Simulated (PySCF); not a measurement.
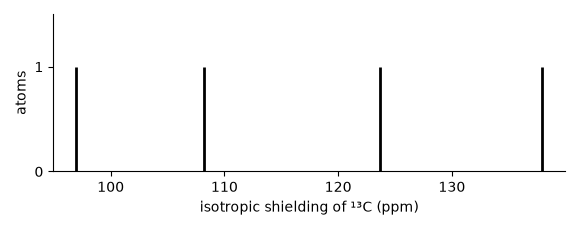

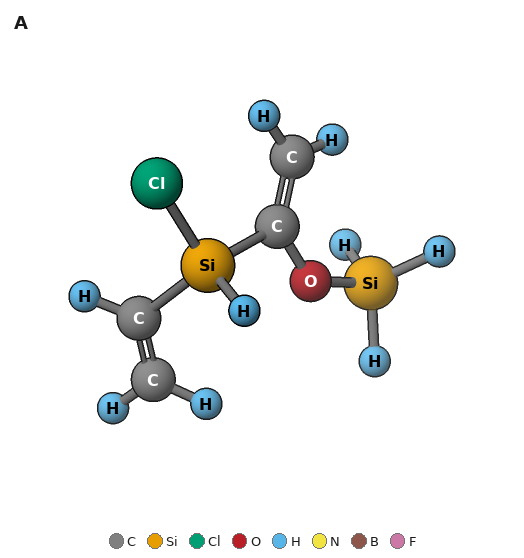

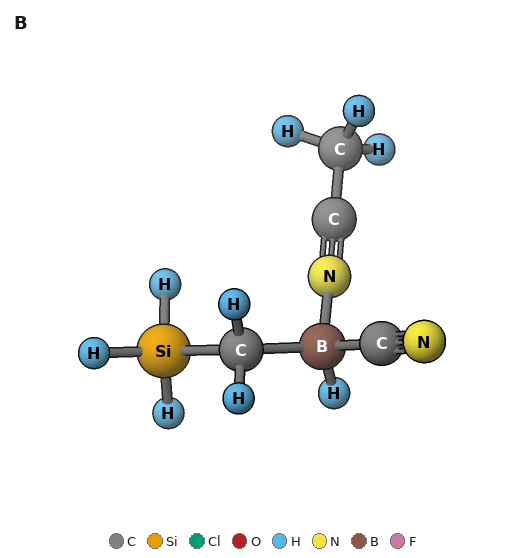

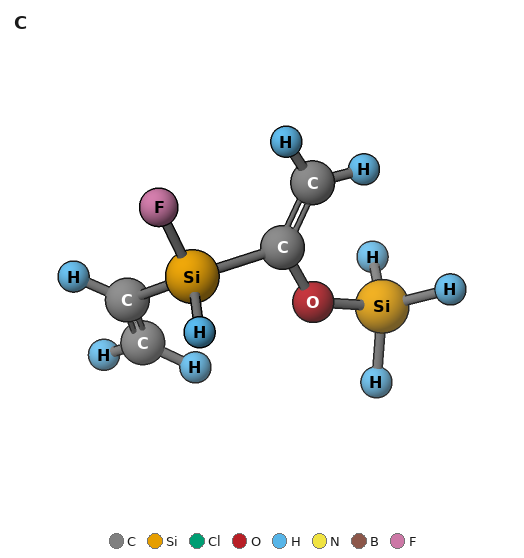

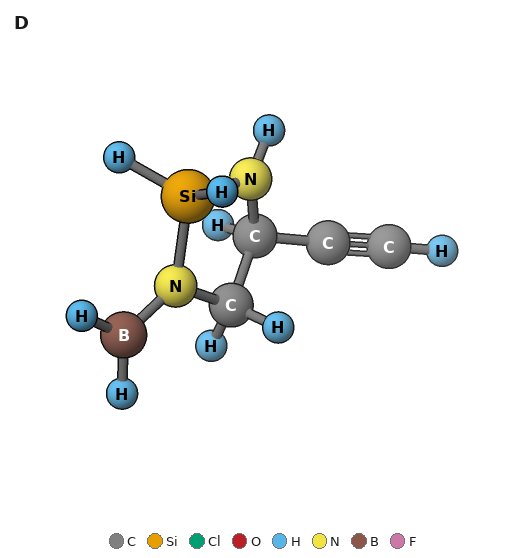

The sticks are computed shieldings of one of the molecules, for one fixed geometry (GFN2-xTB) with near-equal lines merged to their mean. Low shielding means a high chemical shift. Method: GIAO PBE0/pcSseg-1 NMR shielding, non-relativistic, gas phase (PySCF 2.14.0).

### Which molecule gives this pattern?

D, `BN1C[C@H](C#C)N[SiH2]1`. Its 4 C atoms give lines at 97.0, 108.2, 123.7, 137.9 ppm.

The geometry is semi-empirical. Around B, Si such bond lengths and angles can be off by a tenth of an ångström or more and by several degrees, and values that hang on the shape move with them.

Cost: 4 timed runs behind this (PBE0/pcSseg-1 NMR shielding; inputs of 17 atoms) took 35 to 46 s of wall time each, on one thread of Arm Neoverse V1. The hosts were shared with other jobs.
